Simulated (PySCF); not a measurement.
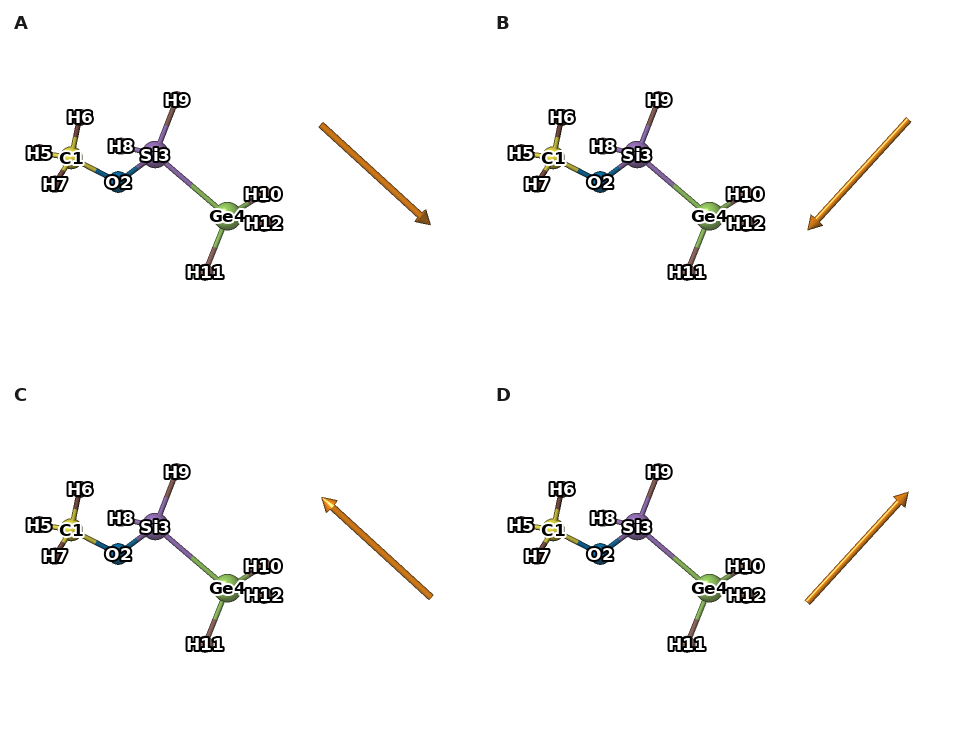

The same molecule four times, each with an arrow. Computed geometry: PBE0-D3(BJ)/def2-SVP optimisation. No frequency run is at hand to confirm it as a minimum. Method: PBE0/def2-SVP, gas phase (PySCF 2.14.0).

> Which arrow points along the dipole moment, from the negative to the positive end?

C. The dipole moment is 1.20 D; it points from the side of H11, H12 to the side of H5, H6 (the outermost atoms at the two ends).

Time and hardware: the TDDFT PBE0/def2-SVP run behind this (12 atoms in its input) took 13 s on one thread of Arm Neoverse V1, with a peak memory of 0.6 GiB. The host was shared with other jobs, which can slow a run.
